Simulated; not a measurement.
Run report: GaHCl2, molecular dynamics (part 1 of 6)

- system: GaHCl2
- method: RKS revPBE/def2-mTZVP

One setting was made poor on purpose. It belongs to a series of runs on one base structure; here: dynamics from the start. Figures and captions count atoms from 1; the log counts them from 0 in places.

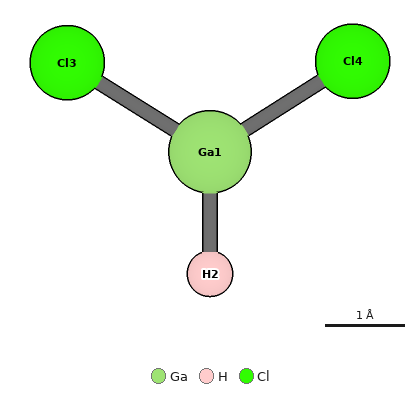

Fig. 1: The starting structure (ball-and-stick view, seen at a tilt; atoms are numbered from 1 in the order of the input). Sticks mark near contacts. Bond lengths as drawn: Cl–Ga 2.17 Å and Ga–H 1.56 Å.

## Key numbers

```tsv
quantity	value
outcome	finished
mean temperature over the second half	2988 K
trajectory	250 steps, 62.5 fs
ensemble	nvt_nose_hoover
temperature in the input	3000.0 K
time step	0.25 fs
potential energy (last step)	−77434.0290 eV
mean-field energy (last step)	−77434.0290 eV
largest force (length of the vector) (last step)	1.520 eV/Å
hardware	2 threads of Intel Xeon @ 2.50GHz (Skylake/Cascade Lake), 32 GiB of memory available, shared host
wall time	3.9 min (CPU time 7.4 min)
peak memory	0.17 GiB
```

A deliberately poor setting: thermostat time. So short a trajectory is not equilibrated.

## Input file
```yaml
crystal:
  periodic: [false, false, false]
  atoms:
    - { symbol: Ga, position_ang: [0.0, 0.0, 0.017856] }
    - { symbol: H, position_ang: [0.0, 0.0, 1.580617] }
    - { symbol: Cl, position_ang: [1.834455, 0.0, -1.134236] }
    - { symbol: Cl, position_ang: [-1.834455, 0.0, -1.134236] }
basis:
  gaussian: { orbitals: def2-mTZVP }
hamiltonian:
  xc: revpbe
md:
  timestep: 0.25
  n_steps: 250
  ensemble: nvt_nose_hoover
  temperature: 3000.0
  initial_velocities: maxwell_boltzmann
  seed: 384435
  nose_hoover: { tau: 1.0, chain_length: 1 }
```

Run as:
```bash
dft run input.yaml --threads 2 --pin off --max-ram 3072MiB --backend cpu --events-out ev --progress --plain --runs-dir out
```

## Output
```
Engine: dft, x86_64-unknown-linux-gnu
Functional definition: revPBE
  parameter kappa = 1.245
  parameter beta = 0.06672455060314922
  exchange = pbe_x(kappa = kappa, mu = beta*pi^2/3)
  correlation = pbe_c(beta = beta)
877 factors; their error is unknown
mean field evaluation 1: about -77432.4178 eV, gradient 3.8e1 eV
mean field evaluation 2: about -77428.1131 eV, gradient 6.8e1 eV
mean field evaluation 4: about -77434.5091 eV, gradient 2.1e0 eV
mean field evaluation 8: about -77434.5024 eV, gradient 2.4e-2 eV
mean field -77434.50238050 eV, -2845.6654754925 hartree, gradient 2.4e-5 eV, S^2 0.000000; 0 other end points of the search recorded, 0 dependent functions left out
the calculation of the forces begins
reference -77434.50242504 eV, -2845.6654771292 hartree; 33, 33 occupied and 50, 50 virtual orbitals, 877 factors
md step     0: t =     0.00 fs  T =  3000.0 K  F+E_penalty+E_count = -77434.50238050 eV  E_kin = 0.775560 eV  conserved = -77433.72682050 eV  (26 SCF iters)
these checks for a lower state are left out or cut short: starts, cluster_reference, orbital_swaps, neighbouring_geometries, increment
877 factors; their error is unknown
mean field evaluation 16: about -77434.5222 eV, gradient 2.6e-1 eV
mean field -77434.50199324 eV, -2845.6654612611 hartree, gradient 7.5e-5 eV, S^2 0.000000; 0 other end points of the search recorded, 0 dependent functions left out
the calculation of the forces begins
reference -77434.50203777 eV, -2845.6654628973 hartree; 33, 33 occupied and 50, 50 virtual orbitals, 877 factors
md step     1: t =     0.25 fs  T =  2998.5 K  F+E_penalty+E_count = -77434.50199324 eV  E_kin = 0.775175 eV  conserved = -77433.72682393 eV  (26 SCF iters)
[... from here on the SCF iterations and repeated set-up lines of each step are left out, up to the last step ...]
md step     2: t =     0.50 fs  T =  2994.2 K  F+E_penalty+E_count = -77434.50080537 eV  E_kin = 0.774050 eV  conserved = -77433.72682704 eV  (25 SCF iters)
md step     3: t =     0.75 fs  T =  2987.3 K  F+E_penalty+E_count = -77434.49878196 eV  E_kin = 0.772289 eV  conserved = -77433.72682972 eV  (26 SCF iters)
md step     4: t =     1.00 fs  T =  2978.8 K  F+E_penalty+E_count = -77434.49589458 eV  E_kin = 0.770080 eV  conserved = -77433.72683177 eV  (26 SCF iters)
md step     5: t =     1.25 fs  T =  2969.5 K  F+E_penalty+E_count = -77434.49212234 eV  E_kin = 0.767669 eV  conserved = -77433.72683330 eV  (25 SCF iters)
md step     6: t =     1.50 fs  T =  2960.4 K  F+E_penalty+E_count = -77434.48745136 eV  E_kin = 0.765335 eV  conserved = -77433.72683412 eV  (26 SCF iters)
md step     7: t =     1.75 fs  T =  2952.8 K  F+E_penalty+E_count = -77434.48187515 eV  E_kin = 0.763350 eV  conserved = -77433.72683436 eV  (26 SCF iters)
md step     8: t =     2.00 fs  T =  2947.4 K  F+E_penalty+E_count = -77434.47539338 eV  E_kin = 0.761950 eV  conserved = -77433.72683388 eV  (26 SCF iters)
md step     9: t =     2.25 fs  T =  2944.9 K  F+E_penalty+E_count = -77434.46801174 eV  E_kin = 0.761312 eV  conserved = -77433.72683277 eV  (26 SCF iters)
md step    10: t =     2.50 fs  T =  2945.7 K  F+E_penalty+E_count = -77434.45974098 eV  E_kin = 0.761527 eV  conserved = -77433.72683102 eV  (26 SCF iters)
md step    11: t =     2.75 fs  T =  2949.8 K  F+E_penalty+E_count = -77434.45059678 eV  E_kin = 0.762595 eV  conserved = -77433.72682872 eV  (26 SCF iters)
md step    12: t =     3.00 fs  T =  2956.9 K  F+E_penalty+E_count = -77434.44059944 eV  E_kin = 0.764421 eV  conserved = -77433.72682589 eV  (26 SCF iters)
md step    13: t =     3.25 fs  T =  2966.2 K  F+E_penalty+E_count = -77434.42977396 eV  E_kin = 0.766824 eV  conserved = -77433.72682248 eV  (25 SCF iters)
md step    14: t =     3.50 fs  T =  2976.8 K  F+E_penalty+E_count = -77434.41815071 eV  E_kin = 0.769556 eV  conserved = -77433.72681885 eV  (26 SCF iters)
md step    15: t =     3.75 fs  T =  2987.5 K  F+E_penalty+E_count = -77434.40576500 eV  E_kin = 0.772326 eV  conserved = -77433.72681494 eV  (26 SCF iters)
md step    16: t =     4.00 fs  T =  2997.2 K  F+E_penalty+E_count = -77434.39265752 eV  E_kin = 0.774836 eV  conserved = -77433.72681081 eV  (26 SCF iters)
md step    17: t =     4.25 fs  T =  3004.9 K  F+E_penalty+E_count = -77434.37887417 eV  E_kin = 0.776814 eV  conserved = -77433.72680654 eV  (25 SCF iters)
md step    18: t =     4.50 fs  T =  3009.6 K  F+E_penalty+E_count = -77434.36446526 eV  E_kin = 0.778052 eV  conserved = -77433.72680220 eV  (26 SCF iters)
md step    19: t =     4.75 fs  T =  3011.1 K  F+E_penalty+E_count = -77434.34948443 eV  E_kin = 0.778433 eV  conserved = -77433.72679785 eV  (26 SCF iters)
md step    20: t =     5.00 fs  T =  3009.2 K  F+E_penalty+E_count = -77434.33398697 eV  E_kin = 0.777946 eV  conserved = -77433.72679354 eV  (26 SCF iters)
md step    21: t =     5.25 fs  T =  3004.4 K  F+E_penalty+E_count = -77434.31802794 eV  E_kin = 0.776690 eV  conserved = -77433.72678936 eV  (26 SCF iters)
md step    22: t =     5.50 fs  T =  2997.3 K  F+E_penalty+E_count = -77434.30165993 eV  E_kin = 0.774861 eV  conserved = -77433.72678534 eV  (26 SCF iters)
md step    23: t =     5.75 fs  T =  2989.0 K  F+E_penalty+E_count = -77434.28493102 eV  E_kin = 0.772723 eV  conserved = -77433.72678152 eV  (26 SCF iters)
md step    24: t =     6.00 fs  T =  2980.7 K  F+E_penalty+E_count = -77434.26788289 eV  E_kin = 0.770578 eV  conserved = -77433.72677788 eV  (26 SCF iters)
md step    25: t =     6.25 fs  T =  2973.6 K  F+E_penalty+E_count = -77434.25054965 eV  E_kin = 0.768723 eV  conserved = -77433.72677459 eV  (25 SCF iters)
md step    26: t =     6.50 fs  T =  2968.5 K  F+E_penalty+E_count = -77434.23295654 eV  E_kin = 0.767415 eV  conserved = -77433.72677162 eV  (26 SCF iters)
md step    27: t =     6.75 fs  T =  2966.3 K  F+E_penalty+E_count = -77434.21511973 eV  E_kin = 0.766842 eV  conserved = -77433.72676886 eV  (26 SCF iters)
md step    28: t =     7.00 fs  T =  2967.3 K  F+E_penalty+E_count = -77434.19704689 eV  E_kin = 0.767097 eV  conserved = -77433.72676652 eV  (26 SCF iters)
md step    29: t =     7.25 fs  T =  2971.4 K  F+E_penalty+E_count = -77434.17873735 eV  E_kin = 0.768168 eV  conserved = -77433.72676454 eV  (26 SCF iters)
md step    30: t =     7.50 fs  T =  2978.3 K  F+E_penalty+E_count = -77434.16018340 eV  E_kin = 0.769939 eV  conserved = -77433.72676296 eV  (25 SCF iters)
md step    31: t =     7.75 fs  T =  2987.0 K  F+E_penalty+E_count = -77434.14137115 eV  E_kin = 0.772197 eV  conserved = -77433.72676160 eV  (26 SCF iters)
md step    32: t =     8.00 fs  T =  2996.5 K  F+E_penalty+E_count = -77434.12228234 eV  E_kin = 0.774660 eV  conserved = -77433.72676055 eV  (25 SCF iters)
md step    33: t =     8.25 fs  T =  3005.6 K  F+E_penalty+E_count = -77434.10289505 eV  E_kin = 0.777004 eV  conserved = -77433.72675977 eV  (26 SCF iters)
md step    34: t =     8.50 fs  T =  3013.0 K  F+E_penalty+E_count = -77434.08318474 eV  E_kin = 0.778908 eV  conserved = -77433.72675924 eV  (26 SCF iters)
md step    35: t =     8.75 fs  T =  3017.5 K  F+E_penalty+E_count = -77434.06312454 eV  E_kin = 0.780092 eV  conserved = -77433.72675866 eV  (25 SCF iters)
md step    36: t =     9.00 fs  T =  3018.6 K  F+E_penalty+E_count = -77434.04268631 eV  E_kin = 0.780356 eV  conserved = -77433.72675850 eV  (25 SCF iters)
md step    37: t =     9.25 fs  T =  3015.7 K  F+E_penalty+E_count = -77434.02183889 eV  E_kin = 0.779611 eV  conserved = -77433.72675848 eV  (26 SCF iters)
md step    38: t =     9.50 fs  T =  3009.0 K  F+E_penalty+E_count = -77434.00054824 eV  E_kin = 0.777892 eV  conserved = -77433.72675854 eV  (26 SCF iters)
md step    39: t =     9.75 fs  T =  2999.2 K  F+E_penalty+E_count = -77433.97877624 eV  E_kin = 0.775354 eV  conserved = -77433.72675859 eV  (25 SCF iters)
md step    40: t =    10.00 fs  T =  2987.2 K  F+E_penalty+E_count = -77433.95647971 eV  E_kin = 0.772252 eV  conserved = -77433.72675859 eV  (26 SCF iters)
md step    41: t =    10.25 fs  T =  2974.3 K  F+E_penalty+E_count = -77433.93360951 eV  E_kin = 0.768908 eV  conserved = -77433.72675854 eV  (26 SCF iters)
md step    42: t =    10.50 fs  T =  2961.8 K  F+E_penalty+E_count = -77433.91010963 eV  E_kin = 0.765672 eV  conserved = -77433.72675816 eV  (26 SCF iters)
md step    43: t =    10.75 fs  T =  2950.9 K  F+E_penalty+E_count = -77433.88591784 eV  E_kin = 0.762876 eV  conserved = -77433.72675757 eV  (25 SCF iters)
md step    44: t =    11.00 fs  T =  2942.9 K  F+E_penalty+E_count = -77433.86096556 eV  E_kin = 0.760801 eV  conserved = -77433.72675642 eV  (26 SCF iters)
md step    45: t =    11.25 fs  T =  2938.4 K  F+E_penalty+E_count = -77433.83518017 eV  E_kin = 0.759644 eV  conserved = -77433.72675471 eV  (25 SCF iters)
md step    46: t =    11.50 fs  T =  2937.9 K  F+E_penalty+E_count = -77433.80848691 eV  E_kin = 0.759496 eV  conserved = -77433.72675233 eV  (26 SCF iters)
md step    47: t =    11.75 fs  T =  2941.1 K  F+E_penalty+E_count = -77433.78081204 eV  E_kin = 0.760336 eV  conserved = -77433.72674912 eV  (25 SCF iters)
md step    48: t =    12.00 fs  T =  2947.7 K  F+E_penalty+E_count = -77433.75208697 eV  E_kin = 0.762034 eV  conserved = -77433.72674500 eV  (28 SCF iters)
md step    49: t =    12.25 fs  T =  2956.7 K  F+E_penalty+E_count = -77433.72225231 eV  E_kin = 0.764362 eV  conserved = -77433.72673983 eV  (28 SCF iters)
md step    50: t =    12.50 fs  T =  2967.0 K  F+E_penalty+E_count = -77433.69126259 eV  E_kin = 0.767021 eV  conserved = -77433.72673347 eV  (27 SCF iters)
md step    51: t =    12.75 fs  T =  2977.2 K  F+E_penalty+E_count = -77433.65909076 eV  E_kin = 0.769673 eV  conserved = -77433.72672586 eV  (28 SCF iters)
md step    52: t =    13.00 fs  T =  2986.2 K  F+E_penalty+E_count = -77433.62573193 eV  E_kin = 0.771987 eV  conserved = -77433.72671697 eV  (27 SCF iters)
md step    53: t =    13.25 fs  T =  2992.7 K  F+E_penalty+E_count = -77433.59120606 eV  E_kin = 0.773679 eV  conserved = -77433.72670675 eV  (27 SCF iters)
md step    54: t =    13.50 fs  T =  2996.1 K  F+E_penalty+E_count = -77433.55555936 eV  E_kin = 0.774553 eV  conserved = -77433.72669525 eV  (28 SCF iters)
md step    55: t =    13.75 fs  T =  2996.0 K  F+E_penalty+E_count = -77433.51886352 eV  E_kin = 0.774532 eV  conserved = -77433.72668235 eV  (27 SCF iters)
md step    56: t =    14.00 fs  T =  2992.7 K  F+E_penalty+E_count = -77433.48121436 eV  E_kin = 0.773670 eV  conserved = -77433.72666870 eV  (27 SCF iters)
md step    57: t =    14.25 fs  T =  2986.8 K  F+E_penalty+E_count = -77433.44272652 eV  E_kin = 0.772150 eV  conserved = -77433.72665428 eV  (27 SCF iters)
md step    58: t =    14.50 fs  T =  2979.5 K  F+E_penalty+E_count = -77433.40352947 eV  E_kin = 0.770261 eV  conserved = -77433.72663937 eV  (27 SCF iters)
md step    59: t =    14.75 fs  T =  2972.1 K  F+E_penalty+E_count = -77433.36376177 eV  E_kin = 0.768358 eV  conserved = -77433.72662434 eV  (27 SCF iters)
md step    60: t =    15.00 fs  T =  2966.2 K  F+E_penalty+E_count = -77433.32356562 eV  E_kin = 0.766819 eV  conserved = -77433.72660944 eV  (27 SCF iters)
md step    61: t =    15.25 fs  T =  2963.0 K  F+E_penalty+E_count = -77433.28308236 eV  E_kin = 0.765996 eV  conserved = -77433.72659511 eV  (26 SCF iters)
md step    62: t =    15.50 fs  T =  2963.7 K  F+E_penalty+E_count = -77433.24244854 eV  E_kin = 0.766164 eV  conserved = -77433.72658179 eV  (27 SCF iters)
md step    63: t =    15.75 fs  T =  2968.8 K  F+E_penalty+E_count = -77433.20179312 eV  E_kin = 0.767488 eV  conserved = -77433.72656977 eV  (27 SCF iters)
md step    64: t =    16.00 fs  T =  2978.5 K  F+E_penalty+E_count = -77433.16123580 eV  E_kin = 0.769990 eV  conserved = -77433.72655938 eV  (28 SCF iters)
md step    65: t =    16.25 fs  T =  2992.2 K  F+E_penalty+E_count = -77433.12088587 eV  E_kin = 0.773538 eV  conserved = -77433.72655085 eV  (27 SCF iters)
md step    66: t =    16.50 fs  T =  3008.8 K  F+E_penalty+E_count = -77433.08084163 eV  E_kin = 0.777848 eV  conserved = -77433.72654436 eV  (27 SCF iters)
md step    67: t =    16.75 fs  T =  3026.9 K  F+E_penalty+E_count = -77433.04118970 eV  E_kin = 0.782502 eV  conserved = -77433.72653998 eV  (27 SCF iters)
md step    68: t =    17.00 fs  T =  3044.2 K  F+E_penalty+E_count = -77433.00200466 eV  E_kin = 0.786993 eV  conserved = -77433.72653765 eV  (27 SCF iters)
md step    69: t =    17.25 fs  T =  3058.9 K  F+E_penalty+E_count = -77432.96334820 eV  E_kin = 0.790784 eV  conserved = -77433.72653703 eV  (27 SCF iters)
md step    70: t =    17.50 fs  T =  3068.9 K  F+E_penalty+E_count = -77432.92526922 eV  E_kin = 0.793380 eV  conserved = -77433.72653817 eV  (27 SCF iters)
md step    71: t =    17.75 fs  T =  3072.9 K  F+E_penalty+E_count = -77432.88780251 eV  E_kin = 0.794405 eV  conserved = -77433.72654054 eV  (26 SCF iters)
md step    72: t =    18.00 fs  T =  3070.0 K  F+E_penalty+E_count = -77432.85096928 eV  E_kin = 0.793663 eV  conserved = -77433.72654369 eV  (27 SCF iters)
md step    73: t =    18.25 fs  T =  3060.4 K  F+E_penalty+E_count = -77432.81477756 eV  E_kin = 0.791182 eV  conserved = -77433.72654718 eV  (28 SCF iters)
md step    74: t =    18.50 fs  T =  3045.1 K  F+E_penalty+E_count = -77432.77922335 eV  E_kin = 0.787216 eV  conserved = -77433.72655056 eV  (27 SCF iters)
md step    75: t =    18.75 fs  T =  3025.8 K  F+E_penalty+E_count = -77432.74429235 eV  E_kin = 0.782217 eV  conserved = -77433.72655342 eV  (28 SCF iters)
md step    76: t =    19.00 fs  T =  3004.7 K  F+E_penalty+E_count = -77432.70996235 eV  E_kin = 0.776775 eV  conserved = -77433.72655544 eV  (28 SCF iters)
md step    77: t =    19.25 fs  T =  2984.5 K  F+E_penalty+E_count = -77432.67620607 eV  E_kin = 0.771543 eV  conserved = -77433.72655639 eV  (27 SCF iters)
md step    78: t =    19.50 fs  T =  2967.5 K  F+E_penalty+E_count = -77432.64299442 eV  E_kin = 0.767157 eV  conserved = -77433.72655614 eV  (27 SCF iters)
md step    79: t =    19.75 fs  T =  2955.9 K  F+E_penalty+E_count = -77432.61029994 eV  E_kin = 0.764161 eV  conserved = -77433.72655459 eV  (27 SCF iters)
md step    80: t =    20.00 fs  T =  2951.2 K  F+E_penalty+E_count = -77432.57810072 eV  E_kin = 0.762954 eV  conserved = -77433.72655185 eV  (28 SCF iters)
md step    81: t =    20.25 fs  T =  2954.3 K  F+E_penalty+E_count = -77432.54638410 eV  E_kin = 0.763744 eV  conserved = -77433.72654795 eV  (26 SCF iters)
md step    82: t =    20.50 fs  T =  2965.0 K  F+E_penalty+E_count = -77432.51515077 eV  E_kin = 0.766521 eV  conserved = -77433.72654302 eV  (26 SCF iters)
md step    83: t =    20.75 fs  T =  2982.6 K  F+E_penalty+E_count = -77432.48441853 eV  E_kin = 0.771058 eV  conserved = -77433.72653721 eV  (26 SCF iters)
md step    84: t =    21.00 fs  T =  3005.2 K  F+E_penalty+E_count = -77432.45422561 eV  E_kin = 0.776913 eV  conserved = -77433.72653069 eV  (25 SCF iters)
md step    85: t =    21.25 fs  T =  3030.6 K  F+E_penalty+E_count = -77432.42463298 eV  E_kin = 0.783473 eV  conserved = -77433.72652365 eV  (26 SCF iters)
md step    86: t =    21.50 fs  T =  3055.9 K  F+E_penalty+E_count = -77432.39572525 eV  E_kin = 0.790012 eV  conserved = -77433.72651634 eV  (26 SCF iters)
md step    87: t =    21.75 fs  T =  3078.2 K  F+E_penalty+E_count = -77432.36760928 eV  E_kin = 0.795774 eV  conserved = -77433.72650871 eV  (26 SCF iters)
md step    88: t =    22.00 fs  T =  3094.8 K  F+E_penalty+E_count = -77432.34041174 eV  E_kin = 0.800076 eV  conserved = -77433.72650122 eV  (26 SCF iters)
md step    89: t =    22.25 fs  T =  3103.9 K  F+E_penalty+E_count = -77432.31427275 eV  E_kin = 0.802412 eV  conserved = -77433.72649396 eV  (26 SCF iters)
md step    90: t =    22.50 fs  T =  3104.4 K  F+E_penalty+E_count = -77432.28933944 eV  E_kin = 0.802538 eV  conserved = -77433.72648707 eV  (26 SCF iters)
md step    91: t =    22.75 fs  T =  3096.5 K  F+E_penalty+E_count = -77432.26575804 eV  E_kin = 0.800511 eV  conserved = -77433.72648068 eV  (26 SCF iters)
md step    92: t =    23.00 fs  T =  3081.7 K  F+E_penalty+E_count = -77432.24366645 eV  E_kin = 0.796689 eV  conserved = -77433.72647490 eV  (26 SCF iters)
md step    93: t =    23.25 fs  T =  3062.3 K  F+E_penalty+E_count = -77432.22318809 eV  E_kin = 0.791673 eV  conserved = -77433.72646979 eV  (26 SCF iters)
md step    94: t =    23.50 fs  T =  3041.2 K  F+E_penalty+E_count = -77432.20442780 eV  E_kin = 0.786214 eV  conserved = -77433.72646534 eV  (26 SCF iters)
md step    95: t =    23.75 fs  T =  3021.5 K  F+E_penalty+E_count = -77432.18747023 eV  E_kin = 0.781105 eV  conserved = -77433.72646174 eV  (26 SCF iters)
md step    96: t =    24.00 fs  T =  3005.9 K  F+E_penalty+E_count = -77432.17237982 eV  E_kin = 0.777074 eV  conserved = -77433.72645890 eV  (26 SCF iters)
md step    97: t =    24.25 fs  T =  2996.6 K  F+E_penalty+E_count = -77432.15920289 eV  E_kin = 0.774690 eV  conserved = -77433.72645667 eV  (26 SCF iters)
md step    98: t =    24.50 fs  T =  2995.2 K  F+E_penalty+E_count = -77432.14797100 eV  E_kin = 0.774308 eV  conserved = -77433.72645524 eV  (26 SCF iters)
md step    99: t =    24.75 fs  T =  3001.8 K  F+E_penalty+E_count = -77432.13870312 eV  E_kin = 0.776022 eV  conserved = -77433.72645435 eV  (26 SCF iters)
md step   100: t =    25.00 fs  T =  3015.9 K  F+E_penalty+E_count = -77432.13140896 eV  E_kin = 0.779659 eV  conserved = -77433.72645412 eV  (26 SCF iters)
md step   101: t =    25.25 fs  T =  3035.7 K  F+E_penalty+E_count = -77432.12609008 eV  E_kin = 0.784788 eV  conserved = -77433.72645445 eV  (26 SCF iters)
md step   102: t =    25.50 fs  T =  3058.8 K  F+E_penalty+E_count = -77432.12274096 eV  E_kin = 0.790769 eV  conserved = -77433.72645542 eV  (28 SCF iters)
md step   103: t =    25.75 fs  T =  3082.2 K  F+E_penalty+E_count = -77432.12134829 eV  E_kin = 0.796820 eV  conserved = -77433.72645665 eV  (26 SCF iters)
md step   104: t =    26.00 fs  T =  3102.7 K  F+E_penalty+E_count = -77432.12189130 eV  E_kin = 0.802117 eV  conserved = -77433.72645824 eV  (27 SCF iters)
md step   105: t =    26.25 fs  T =  3117.4 K  F+E_penalty+E_count = -77432.12434050 eV  E_kin = 0.805911 eV  conserved = -77433.72646014 eV  (28 SCF iters)
md step   106: t =    26.50 fs  T =  3124.1 K  F+E_penalty+E_count = -77432.12865755 eV  E_kin = 0.807640 eV  conserved = -77433.72646223 eV  (27 SCF iters)
md step   107: t =    26.75 fs  T =  3121.7 K  F+E_penalty+E_count = -77432.13479614 eV  E_kin = 0.807030 eV  conserved = -77433.72646460 eV  (28 SCF iters)
md step   108: t =    27.00 fs  T =  3110.5 K  F+E_penalty+E_count = -77432.14270301 eV  E_kin = 0.804130 eV  conserved = -77433.72646716 eV  (28 SCF iters)
md step   109: t =    27.25 fs  T =  3091.9 K  F+E_penalty+E_count = -77432.15232056 eV  E_kin = 0.799311 eV  conserved = -77433.72646987 eV  (28 SCF iters)
md step   110: t =    27.50 fs  T =  3068.2 K  F+E_penalty+E_count = -77432.16358963 eV  E_kin = 0.793198 eV  conserved = -77433.72647279 eV  (28 SCF iters)
md step   111: t =    27.75 fs  T =  3042.6 K  F+E_penalty+E_count = -77432.17645208 eV  E_kin = 0.786568 eV  conserved = -77433.72647588 eV  (28 SCF iters)
md step   112: t =    28.00 fs  T =  3018.1 K  F+E_penalty+E_count = -77432.19085304 eV  E_kin = 0.780235 eV  conserved = -77433.72647901 eV  (28 SCF iters)
md step   113: t =    28.25 fs  T =  2997.6 K  F+E_penalty+E_count = -77432.20674263 eV  E_kin = 0.774939 eV  conserved = -77433.72648230 eV  (26 SCF iters)
md step   114: t =    28.50 fs  T =  2983.4 K  F+E_penalty+E_count = -77432.22407561 eV  E_kin = 0.771260 eV  conserved = -77433.72648574 eV  (27 SCF iters)
md step   115: t =    28.75 fs  T =  2976.8 K  F+E_penalty+E_count = -77432.24281047 eV  E_kin = 0.769560 eV  conserved = -77433.72648938 eV  (27 SCF iters)
md step   116: t =    29.00 fs  T =  2978.3 K  F+E_penalty+E_count = -77432.26290695 eV  E_kin = 0.769953 eV  conserved = -77433.72649328 eV  (28 SCF iters)
md step   117: t =    29.25 fs  T =  2987.4 K  F+E_penalty+E_count = -77432.28432265 eV  E_kin = 0.772295 eV  conserved = -77433.72649747 eV  (27 SCF iters)
md step   118: t =    29.50 fs  T =  3002.5 K  F+E_penalty+E_count = -77432.30700924 eV  E_kin = 0.776211 eV  conserved = -77433.72650198 eV  (28 SCF iters)
md step   119: t =    29.75 fs  T =  3021.5 K  F+E_penalty+E_count = -77432.33090860 eV  E_kin = 0.781129 eV  conserved = -77433.72650689 eV  (28 SCF iters)
```
